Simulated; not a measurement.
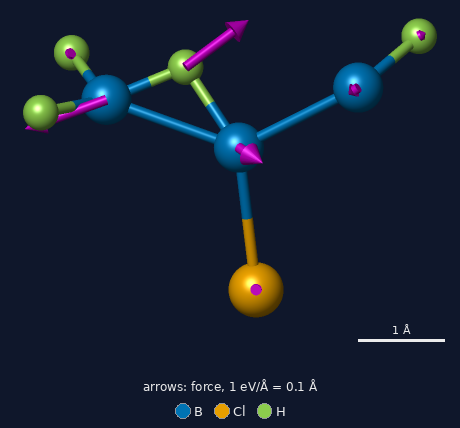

Starting geometry of B3H4Cl with the computed forces as purple arrows. A ball-and-stick model, seen face on.

Theory: RKS PBE-D4/def2-SVP. Settings: force threshold 0.03 eV/Å; at most 250 steps.

**Is this structure relaxed? If not, where do the atoms go?**

It isn't relaxed: the largest force vector, on a B atom, is 10.22 eV/Å. The final displacements have little in common with the starting forces (cosine between the two patterns 0.22). The atom that moves furthest after the best rigid fit is an H atom (1.57 Å). Largest moves by element: H 1.57 Å, Cl 1.29 Å, B 1.04 Å. Near-neighbour distances that change, for instance: B–H 1.011 → 2.465 Å, B–Cl 1.778 → 2.946 Å, B–Cl 2.880 → 3.997 Å, B–Cl 2.880 → 1.764 Å. New bonds form: B–Cl (2.88 → 1.76 Å). Bonds break: B–Cl (1.78 → 2.95 Å), B–H (1.01 → 2.47 Å). Among the angles between lasting bonds that change: B–B–H 37.0° → 118.7°, B–B–H 99.7° → 116.1°, B–B–B 131.9° → 125.2°. The energy falls by 5.116 eV in 23 geometry steps. Largest force component: 8.8 eV/Å at the start, 0.018 eV/Å at the end.

Timing: the run behind this (8 atoms in its input) took 33 s on 2 threads of Arm Neoverse V1. Command: `dft run in.yaml --threads 2 --pin off --events-out ev --progress --plain --max-ram 4352MiB`. The host was shared with other jobs. The program was a development build.
